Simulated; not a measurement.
# Simulated STM of Pt(110)-(2x1)-Ce surface alloy

Wanted: filled- and empty-state images of Pt(110)-(2x1)-Ce surface alloy.

Method: plane-wave DFT, PBE-D3(BJ), built-in PAW, in the first sound run; inputs show where later runs differ.

### Step 1. Starting point

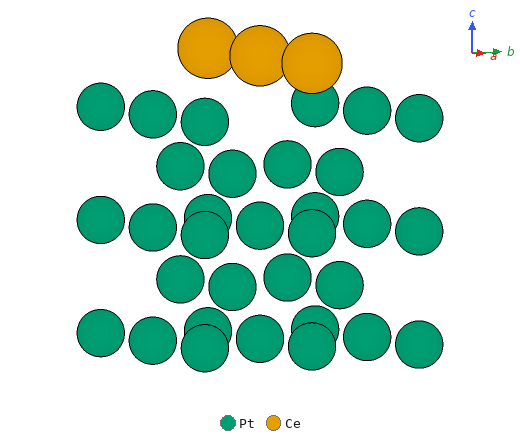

The starting structure, seen from the side, with the c axis up (platinum teal, cerium orange). 2×1×1 cells are drawn. Some periodic images of atoms are drawn too.

The cell holds 10 atoms: 9 Pt and 1 Ce. Its edges and angles: a = 3.920 Å, b = 5.544 Å, c = 23.932 Å, α = 90.0°, β = 90.0°, γ = 90.0°. Vacuum lies along c.

### Step 2. Relaxing the slab

The structure is relaxed first, because levels and dipoles at a surface follow the positions of the outer atoms.

input.yaml reads:

```yaml
crystal:
  lattice:
    - [3.92, 0.0, 0.0]
    - [0.0, 5.5437171645, 0.0]
    - [0.0, 0.0, 23.9317171645]
  atoms:
    - { symbol: Pt, position: [0.0, 0.0, 0.3551771877] }
    - { symbol: Pt, position: [0.0, 0.5, 0.3551771877] }
    - { symbol: Pt, position: [0.5, 0.25, 0.4130890075] }
    - { symbol: Pt, position: [0.5, 0.75, 0.4130890075] }
    - { symbol: Pt, position: [0.0, 0.0, 0.4710008273] }
    - { symbol: Pt, position: [0.0, 0.5, 0.4710008273] }
    - { symbol: Pt, position: [0.5, 0.25, 0.528912647] }
    - { symbol: Pt, position: [0.5, 0.75, 0.528912647] }
    - { symbol: Pt, position: [0.0, 0.0, 0.5868244668] }
    - { symbol: Ce, position: [0.0, 0.5, 0.6448228123] }
kpoints:
  mp_grid: { grid: [7, 5, 1] }
hamiltonian:
  xc: pbe
  dispersion: d3bj
scf:
  occupations: { method: fermi_dirac, width: 0.1 }
  convergence: { dr2_threshold: 1.0e-08 }
efield:
  axis: 3
  dipole_correction: true
  ramp_position: 0.97
  ramp_width: 0.06
relax:
  f_tol: 0.015
  max_steps: 90
  constraints: [{ sites: [0, 1, 2, 3] }]
output:
  write_potential: true
  write_density: true
  volumetric_format: npy
```

On the command line:

```
dft run input.yaml --threads 4 --pin off --max-ram 6144MiB --backend cpu --events-out ev --progress --plain --runs-dir out
```

Numbers of over 12 decimals in the logs are rounded to 6 here.

Log:

```text
Engine: dft, aarch64-unknown-linux-gnu
Pseudopotentials: kind: paw
Pseudopotential: Pt, paw, valence charge 18, recommended cutoff 420 eV (normal), Pt.paw
Pseudopotential: Ce, paw, valence charge 12, recommended cutoff 420 eV (normal), Ce.paw
Functional definition: PBE
  parameter kappa = 0.804
  parameter beta = 0.066725
  exchange = pbe_x(kappa = kappa, mu = beta*pi^2/3)
  correlation = pbe_c(beta = beta)
Crystal: 10 atoms, lattice volume = 520.069 Å³
Basis set: ecut = 420 eV, 10225 PW (Γ), exchange–correlation on 54×80×320 points (8 copies of the dense FFT grid, shifted against one another)
Bands: 105, of which v1, the nominal top of the filled ones, is band 87 counted from 1 (86 counted from 0)
Symmetry: 4 space group operations
Space group: Pmm2 (ITA 25), of the structure as read, at distance tolerance 8.0e-5 Å
k-points: 12 of 35
Non-local potential: Pt, projectors of the file, l = 0: 3, l = 1: 2, l = 2: 2, l = 3: 1
Non-local potential: Ce, projectors of the file, l = 0: 3, l = 1: 2, l = 2: 2, l = 3: 3
PAW form: soft (Blöchl's): semilocal exchange-correlation on the pseudo side does not see the compensation charge
PAW one-centre angular grid: Pt, 590 points (default); XC on 64 Gauss nodes
PAW one-centre angular grid: Ce, 590 points (default); XC on 64 Gauss nodes
Initial density: superposition of atomic densities (neutral atoms: chi_scale 0, normalization atom), corrected by the library's trained network
Initial wavefunctions: pseudopotential atomic-orbital guess
Functional: x = pbe(κ = 0.804, μ = 0.219515), c = pbe(β = 0.066725)
SCF iter   1: F=—  HF=-119284.436563 eV  |F-HF|=—  |Δ(HF+E_count)|=         —  Δρ=9.39e-3  dr2=2.72e0  ethr=1.77e-3  p=0.349 e·Å  D=1.21e-1 V/Å  ΔV_dip=-2.91 eV  dr2_dipole=5.65e-1  V_vac-E_F(+/−)=2.17/5.07 eV  ⟨swp⟩=8.2  Hψ=5049  notcnv=0
efield: sawtooth ramp at fractional position 0.9700 (set: `efield.ramp_position`, or a place that a band, a saddle search or an elastic batch's reference lends), width 0.0600; the density the first Hamiltonian is built on has a dipole p = 0.349 e·Å; the dipole correction subtracts the counter field D = 1.21e-1 V/Å, which shifts the + side's vacuum level by -2.91 eV against the − side's; the planar-averaged density in the ramp window peaks in size at 4.4e-6 e/Å³
preconditioner: auto → LDOS  [metal: Δε(μ)=0.023 eV  Ē_g=4.956 eV  σ=0.100 eV  W_gap=0.06  n_scr=110 (ndim 8)  ℏωp=16.3 eV  f_vac=0.589  D(μ)=21.06/eV (n_scr^D=174)  β→1.0]
SCF iter   2: F=—  HF=-119284.436714 eV  |F-HF|=—  |Δ(HF+E_count)|=   1.52e-4  Δρ=1.68e-2  dr2=2.31e0  ethr=1.56e-3  p=0.363 e·Å  D=1.26e-1 V/Å  ΔV_dip=-3.02 eV  dr2_dipole=2.24e-1  V_vac-E_F(+/−)=2.42/5.44 eV  ⟨swp⟩=2.2  Hψ=1539  notcnv=0
SCF iter   3: F=—  HF=-119284.391336 eV  |F-HF|=—  |Δ(HF+E_count)|=   4.54e-2  Δρ=7.13e-3  dr2=5.46e-1  ethr=1.33e-3  p=0.358 e·Å  D=1.25e-1 V/Å  ΔV_dip=-2.98 eV  dr2_dipole=5.12e-2  V_vac-E_F(+/−)=2.40/5.38 eV  ⟨swp⟩=2.1  Hψ=1345  notcnv=0
SCF iter   4: F=—  HF=-119284.395806 eV  |F-HF|=—  |Δ(HF+E_count)|=   4.47e-3  Δρ=4.98e-3  dr2=2.23e-1  ethr=3.14e-4  p=0.355 e·Å  D=1.24e-1 V/Å  ΔV_dip=-2.96 eV  dr2_dipole=6.51e-3  V_vac-E_F(+/−)=2.40/5.36 eV  ⟨swp⟩=1.7  Hψ=1282  notcnv=0
SCF iter   5: F=—  HF=-119284.382998 eV  |F-HF|=—  |Δ(HF+E_count)|=   1.28e-2  Δρ=1.52e-3  dr2=3.81e-2  ethr=1.28e-4  p=0.354 e·Å  D=1.23e-1 V/Å  ΔV_dip=-2.95 eV  dr2_dipole=1.17e-3  V_vac-E_F(+/−)=2.44/5.39 eV  ⟨swp⟩=1.0  Hψ=1260  notcnv=0
SCF iter   6: F=—  HF=-119284.382448 eV  |F-HF|=—  |Δ(HF+E_count)|=   5.50e-4  Δρ=6.81e-4  dr2=5.22e-3  ethr=2.19e-5  p=0.356 e·Å  D=1.24e-1 V/Å  ΔV_dip=-2.96 eV  dr2_dipole=5.82e-4  V_vac-E_F(+/−)=2.45/5.41 eV  ⟨swp⟩=1.6  Hψ=1440  notcnv=0
SCF iter   7: F=—  HF=-119284.382497 eV  |F-HF|=—  |Δ(HF+E_count)|=   4.83e-5  Δρ=3.12e-4  dr2=5.84e-4  ethr=3.00e-6  p=0.356 e·Å  D=1.24e-1 V/Å  ΔV_dip=-2.96 eV  dr2_dipole=4.82e-7  V_vac-E_F(+/−)=2.44/5.41 eV  ⟨swp⟩=1.6  Hψ=1483  notcnv=0
SCF iter   8: F=—  HF=-119284.382466 eV  |F-HF|=—  |Δ(HF+E_count)|=   3.09e-5  Δρ=1.62e-4  dr2=3.15e-4  ethr=3.36e-7  p=0.356 e·Å  D=1.24e-1 V/Å  ΔV_dip=-2.97 eV  dr2_dipole=4.85e-5  V_vac-E_F(+/−)=2.44/5.41 eV  ⟨swp⟩=1.9  Hψ=1527  notcnv=0
SCF iter   9: F=—  HF=-119284.382487 eV  |F-HF|=—  |Δ(HF+E_count)|=   2.13e-5  Δρ=7.45e-5  dr2=9.12e-5  ethr=1.81e-7  p=0.357 e·Å  D=1.24e-1 V/Å  ΔV_dip=-2.97 eV  dr2_dipole=3.26e-6  V_vac-E_F(+/−)=2.44/5.41 eV  ⟨swp⟩=1.7  Hψ=1325  notcnv=0
SCF iter  10: F=—  HF=-119284.382487 eV  |F-HF|=—  |Δ(HF+E_count)|=   2.83e-8  Δρ=2.31e-5  dr2=1.10e-5  ethr=5.24e-8  p=0.357 e·Å  D=1.24e-1 V/Å  ΔV_dip=-2.97 eV  dr2_dipole=4.68e-7  V_vac-E_F(+/−)=2.43/5.41 eV  ⟨swp⟩=1.5  Hψ=1276  notcnv=0
SCF iter  11: F=—  HF=-119284.381710 eV  |F-HF|=—  |Δ(HF+E_count)|=   7.77e-4  Δρ=7.67e-6  dr2=8.96e-7  ethr=6.29e-9  p=0.357 e·Å  D=1.24e-1 V/Å  ΔV_dip=-2.97 eV  dr2_dipole=2.27e-9  V_vac-E_F(+/−)=2.43/5.41 eV  ⟨swp⟩=2.1  Hψ=1906  notcnv=0
SCF iter  12: F=—  HF=-119284.381711 eV  |F-HF|=—  |Δ(HF+E_count)|=   1.96e-7  Δρ=6.87e-6  dr2=4.82e-7  ethr=5.15e-10  p=0.357 e·Å  D=1.24e-1 V/Å  ΔV_dip=-2.97 eV  dr2_dipole=5.75e-8  V_vac-E_F(+/−)=2.43/5.41 eV  ⟨swp⟩=2.2  Hψ=2020  notcnv=0
SCF iter  13: F=—  HF=-119284.381711 eV  |F-HF|=—  |Δ(HF+E_count)|=   9.28e-8  Δρ=5.61e-6  dr2=3.17e-7  ethr=2.77e-10  p=0.357 e·Å  D=1.24e-1 V/Å  ΔV_dip=-2.97 eV  dr2_dipole=6.05e-8  V_vac-E_F(+/−)=2.43/5.41 eV  ⟨swp⟩=1.2  Hψ=1263  notcnv=0
SCF iter  14: F=—  HF=-119284.381711 eV  |F-HF|=—  |Δ(HF+E_count)|=   7.67e-9  Δρ=1.77e-6  dr2=4.17e-8  ethr=1.82e-10  p=0.357 e·Å  D=1.24e-1 V/Å  ΔV_dip=-2.97 eV  dr2_dipole=2.08e-9  V_vac-E_F(+/−)=2.43/5.41 eV  ⟨swp⟩=1.7  Hψ=1330  notcnv=0
SCF iter  15: F=-119284.381711 eV  HF=-119284.381711 eV  |F-HF|=8.13e-9  |Δ(HF+E_count)|=  6.69e-10  Δρ=6.10e-7  dr2=4.18e-9  ethr=5.75e-12  p=0.357 e·Å  D=1.24e-1 V/Å  ΔV_dip=-2.97 eV  dr2_dipole=2.37e-10  V_vac-E_F(+/−)=2.43/5.41 eV  ⟨swp⟩=8.0  Hψ=9717  notcnv=0
SCF 1 converged in 15 iterations: F = -119284.381711 eV  dr2 = 4.18e-9
  greatest PAW one-centre occupation: 1.000 electrons in one spin orbital (limit 2), on the Pt atom at site 4 (counted from 0), in its partial waves of l = 0
relax step   1: F+E_penalty+E_count = -119284.38171072 eV  Δ(F+E_penalty+E_count) = +0.000e0 eV  max|allowed force component| = 2.788e0 eV/Å  Δτ_max = 0.0000 Å  (15 SCF iters, accepted)
Initial density: handed on by an earlier stage of this run
Initial wavefunctions: those handed on with the density
iter 1 solved again at ethr=2.85e-4 eV; its pass at ethr=3.10e-3 eV (dr2=4.96e-1 eV) is discarded
[...]
SCF 3 converged in 14 iterations: F = -119285.876027 eV  dr2 = 3.93e-9
  greatest PAW one-centre occupation: 1.000 electrons in one spin orbital (limit 2), on the Pt atom at site 8 (counted from 0), in its partial waves of l = 0
relax step   3: F+E_penalty+E_count = -119285.87602713 eV  Δ(F+E_penalty+E_count) = -6.568e-1 eV  max|allowed force component| = 2.541e0 eV/Å  Δτ_max = 0.1904 Å  (14 SCF iters, accepted)
[...]
relax step   4: F+E_penalty+E_count = -119286.42784815 eV  Δ(F+E_penalty+E_count) = -5.518e-1 eV  max|allowed force component| = 2.018e0 eV/Å  Δτ_max = 0.1968 Å  (14 SCF iters, accepted)
[...]
relax step   5: F+E_penalty+E_count = -119286.77882617 eV  Δ(F+E_penalty+E_count) = -3.510e-1 eV  max|allowed force component| = 1.092e0 eV/Å  Δτ_max = 0.1977 Å  (13 SCF iters, accepted)
[...]
relax step   6: F+E_penalty+E_count = -119286.88845910 eV  Δ(F+E_penalty+E_count) = -1.096e-1 eV  max|allowed force component| = 3.623e-1 eV/Å  Δτ_max = 0.2000 Å  (13 SCF iters, accepted)
[...]
relax step   7: F+E_penalty+E_count = -119286.90601875 eV  Δ(F+E_penalty+E_count) = -1.756e-2 eV  max|allowed force component| = 1.577e-1 eV/Å  Δτ_max = 0.0529 Å  (11 SCF iters, accepted)
[...]
relax step   8: F+E_penalty+E_count = -119286.90849067 eV  Δ(F+E_penalty+E_count) = -2.472e-3 eV  max|allowed force component| = 1.850e-2 eV/Å  Δτ_max = 0.0127 Å  (9 SCF iters, accepted)
SCF iter   1: F=—  HF=-119286.909368 eV  |F-HF|=—  |Δ(HF+E_count)|=         —  Δρ=8.19e-5  dr2=2.65e-5  ethr=2.25e-7  p=0.327 e·Å  D=1.14e-1 V/Å  ΔV_dip=-2.72 eV  dr2_dipole=3.13e-6  V_vac-E_F(+/−)=2.69/5.41 eV  ⟨swp⟩=2.0  Hψ=2173  notcnv=0
efield: sawtooth ramp at fractional position 0.9700 (set: `efield.ramp_position`, or a place that a band, a saddle search or an elastic batch's reference lends), width 0.0600; the density the first Hamiltonian is built on has a dipole p = 0.327 e·Å; the dipole correction subtracts the counter field D = 1.14e-1 V/Å, which shifts the + side's vacuum level by -2.72 eV against the − side's; the planar-averaged density in the ramp window peaks in size at 2.1e-7 e/Å³
preconditioner: auto → LDOS  [metal: Δε(μ)=0.013 eV  Ē_g=5.378 eV  σ=0.100 eV  W_gap=0.03  n_scr=110 (ndim 8)  ℏωp=16.3 eV  f_vac=0.624  D(μ)=16.37/eV (n_scr^D=132)  β→1.0]
SCF iter   2: F=—  HF=-119286.909296 eV  |F-HF|=—  |Δ(HF+E_count)|=   7.19e-5  Δρ=2.75e-5  dr2=6.17e-6  ethr=1.52e-8  p=0.327 e·Å  D=1.14e-1 V/Å  ΔV_dip=-2.72 eV  dr2_dipole=4.99e-7  V_vac-E_F(+/−)=2.69/5.41 eV  ⟨swp⟩=2.0  Hψ=2211  notcnv=0
SCF iter   3: F=—  HF=-119286.908512 eV  |F-HF|=—  |Δ(HF+E_count)|=   7.84e-4  Δρ=1.64e-5  dr2=3.35e-6  ethr=3.54e-9  p=0.327 e·Å  D=1.14e-1 V/Å  ΔV_dip=-2.72 eV  dr2_dipole=8.82e-8  V_vac-E_F(+/−)=2.69/5.41 eV  ⟨swp⟩=2.0  Hψ=2079  notcnv=0
SCF iter   4: F=—  HF=-119286.908511 eV  |F-HF|=—  |Δ(HF+E_count)|=   1.81e-7  Δρ=6.33e-6  dr2=4.49e-7  ethr=1.92e-9  p=0.327 e·Å  D=1.14e-1 V/Å  ΔV_dip=-2.72 eV  dr2_dipole=6.82e-8  V_vac-E_F(+/−)=2.69/5.41 eV  ⟨swp⟩=2.0  Hψ=1678  notcnv=0
SCF iter   5: F=—  HF=-119286.908511 eV  |F-HF|=—  |Δ(HF+E_count)|=   2.10e-8  Δρ=2.64e-6  dr2=1.27e-7  ethr=2.58e-10  p=0.327 e·Å  D=1.14e-1 V/Å  ΔV_dip=-2.72 eV  dr2_dipole=1.37e-8  V_vac-E_F(+/−)=2.69/5.41 eV  ⟨swp⟩=2.0  Hψ=1943  notcnv=0
SCF iter   6: F=-119286.908511 eV  HF=-119286.908511 eV  |F-HF|=3.86e-9  |Δ(HF+E_count)|=   2.71e-8  Δρ=8.38e-7  dr2=7.71e-9  ethr=5.75e-12  p=0.327 e·Å  D=1.14e-1 V/Å  ΔV_dip=-2.72 eV  dr2_dipole=1.67e-11  V_vac-E_F(+/−)=2.69/5.41 eV  ⟨swp⟩=8.5  Hψ=10164  notcnv=0
SCF 9 converged in 6 iterations: F = -119286.908511 eV  dr2 = 7.71e-9
relax step   9: F+E_penalty+E_count = -119286.90851142 eV  Δ(F+E_penalty+E_count) = -2.075e-5 eV  max|allowed force component| = 2.916e-3 eV/Å  Δτ_max = 0.0020 Å  (6 SCF iters, accepted)
NSCF: frozen V_eff on 12 k-points
the band table was solved once a step of the walk had ended and its energy, with any forces and stress, was formed, with the checks that follow a solve (5347 applications of the Hamiltonian). They found nothing against the state; the energy, forces and stress were not computed again (output.eigenvalues in the input reference)
WARN: The output density's exchange-correlation potential varies sharply where the density is thin. Do not read a vacuum level from v_tot or v_xc, or from such a field of the output density. On a cell that repeats whose density bears no net charge and no dipole along the vacuum's axis use v_es (v_loc + v_h of the components); under efield.dipole_correction with no amplitude use v_es + v_field, which holds any externa [...]
SCF converged after 6 iterations
Free energy (F): -119286.908511 eV
Harris-Foulkes:  -119286.908511 eV  (|F-HF|=3.86e-9)
Internal energy: -119286.358081 eV  (E = F + TS)
E sigma→0 (E₀):  -119286.633296 eV
Entropy (-TS):   -0.550430 eV (-55.043 meV/atom)
Fermi energy:    4.162123 eV
Dipole field:    D = 0.113723 V/Å  (p = 0.326851 e·Å, saw-weighted, corrected)
Work function:   Φ+ = 2.6920 eV   Φ− = 5.4136 eV
Levels:          The Fermi level and band energies are counted from a zero that moves with the ramp; work functions are not
--- Per-component energies (eV) ---
  E_band       = -4342.400392
  E_kinetic    = 6111.475436
  E_local      = -266796.943080  (includes V_loc(G=0)·N_el)
  E_nonlocal   = 1758.831104
  E_hartree    = 130051.772157
  E_xc         = -2576.347434
  E_vxc        = -2968.848225  (∫ρ·V_xc dr)
  E_paw        = -90566.129398  (= ΣΔE_a)
  E_vpaw       = -2564.865087  (= ΣTr[D̂ρ^β])
  E_aug_tail   = 0.001784  (compensation charges beyond the density's cutoff)
  E_efield     = 0.018585  (sawtooth field / dipole correction)
  E_vefield    = 14.389386  (∫n·V_field dr)
  E_ewald      = 102736.091020
  E_disp       = -5.128257  (pairwise vdW)
  E_smearing   = -0.550430  (= −TS)
  E_closure    = 0.000000  (closes the sum)
  Σ components = -119286.908511   (vs F -119286.908511, Δ=0.00e0)
--- Forces (eV/Å), atoms counted from 1 ---
  atom   1  Pt     0.00000000     0.00000000     0.42488705
  atom   2  Pt     0.00000000     0.00000000     0.72871518
  atom   3  Pt     0.00000000     0.23344636    -0.57656598
  atom   4  Pt     0.00000000    -0.23344636    -0.57656598
  atom   5  Pt     0.00000000    -0.00000000    -0.00038143
  atom   6  Pt     0.00000000    -0.00000000    -0.00291618
  atom   7  Pt     0.00000000    -0.00058329     0.00152434
  atom   8  Pt     0.00000000     0.00058329     0.00152434
  atom   9  Pt     0.00000000    -0.00000000    -0.00029247
  atom  10  Ce     0.00000000     0.00000000     0.00008770
  max |Σ_I F_I| component: 1.66e-5 eV/Å
--- Band table (eV; the first three rows and the last of 12) ---
  k-point 0: bands = [... 83 lower, 3.8669, 3.8753, 4.1509, 4.4011, 4.4165, 4.5454, 4.5714, 4.5928, ... 14 higher]
  k-point 1: bands = [... 83 lower, 3.9786, 3.9789, 4.0810, 4.0877, 4.2271, 4.4128, 4.4778, 4.5379, ... 14 higher]
  k-point 2: bands = [... 83 lower, 3.5142, 3.7177, 3.7374, 4.1133, 4.1254, 4.3422, 4.4254, 4.4978, ... 14 higher]
  k-point 11: bands = [... 83 lower, 3.3631, 3.4229, 3.7903, 3.8890, 4.0913, 4.5178, 4.5497, 4.5859, ... 14 higher]
--- Relaxed structure (9 steps of the walk, 9 accepted, 0 SCFs on fresh bases) ---
  F+E_penalty+E_count = -119286.90851142 eV   max|allowed force component| = 2.916e-3 eV/Å
  atoms:
    - { symbol: Pt, position: [0.0, 0.0, 0.355177] }
    - { symbol: Pt, position: [0.0, 0.500000, 0.355177] }
    - { symbol: Pt, position: [0.5, 0.250000, 0.413089] }
    - { symbol: Pt, position: [0.5, 0.750000, 0.413089] }
    - { symbol: Pt, position: [0.0, -3.25005203912028e-19, 0.469645] }
    - { symbol: Pt, position: [0.0, 0.500000, 0.475291] }
    - { symbol: Pt, position: [0.5, 0.254692, 0.536677] }
    - { symbol: Pt, position: [0.5, 0.745308, 0.536677] }
    - { symbol: Pt, position: [0.0, -6.59973663765791e-19, 0.584070] }
    - { symbol: Ce, position: [0.0, 0.500000, 0.602208] }
```

Run time: 2.7 min. Hardware: 4 threads of Arm Neoverse V2, shared host; peak memory 1.6 GiB.

This run has no spin polarisation, although Ce can carry a moment.

Step by step:

```csv
step,energy less that of the first step (eV),largest force component (eV/Å)
1,0.0000,2.7880
2,-0.8375,2.7550
3,-1.4943,2.5415
4,-2.0461,2.0176
5,-2.3971,1.0920
6,-2.5067,0.3623
7,-2.5243,0.1577
8,-2.5268,0.0185
9,-2.5268,0.0029
```

Forces are held to the 4 operations that the run works with; a distortion that breaks them can't arise in this run.

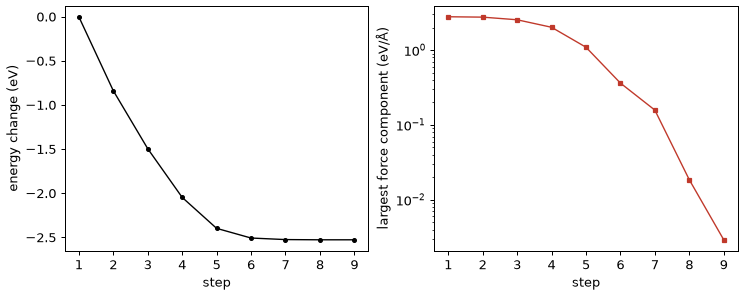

Energy and largest force along the relaxation.

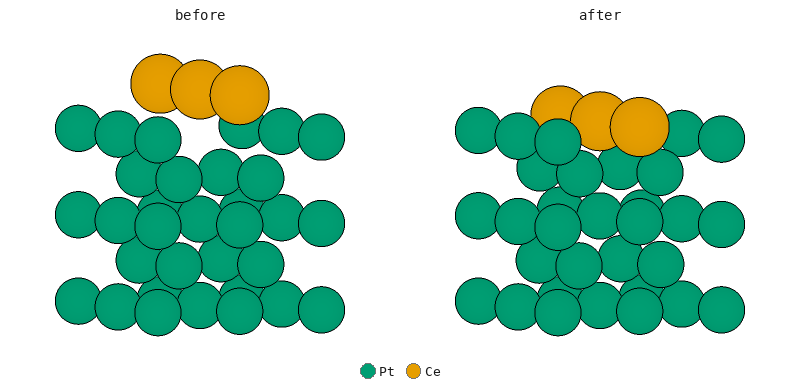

Before and after, at one scale.

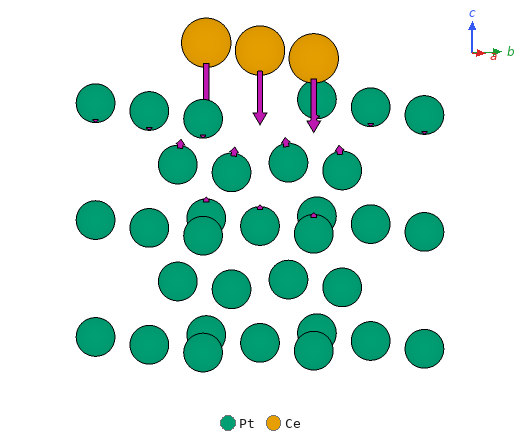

Displacements in the relaxation, exaggerated; the longest in the cell stands for 1.02 Å. 2×1×1 cells are drawn. Some periodic images of atoms are drawn too.

The atoms that moved most (Å):

```csv
atom,dx,dy,dz,length
Ce10,0.000,0.000,-1.020,1.020
Pt8,0.000,-0.026,0.186,0.188
Pt7,0.000,0.026,0.186,0.188
Pt6,0.000,0.000,0.103,0.103
Pt9,0.000,0.000,-0.066,0.066
Pt5,0.000,0.000,-0.032,0.032
```

This step gave:

```
energy at zero smearing        : -119286.6333 eV
work function, upper face      : 2.692 eV
work function, lower face      : 5.414 eV
dipole along the normal        : 0.3269 e·Å
step between the vacuum levels : -2.722 eV
```

The relaxation took 9 steps and lowered the energy by 2.5 eV; the largest force on the free atoms ends at 0.0029 eV/Å.

The work function of the upper face is 2.69 eV.

[end of part 1 of 3]

[Logs are printed without paths, hosts, clocks, repeated set-up lines and the standing remarks that a program may print on its own settings, such as how far it seeks lower states.]

[Hosts, paths, dates, database ids (printed as entryN), source tags and the programs' standing remarks are cut or masked in the printed files.]
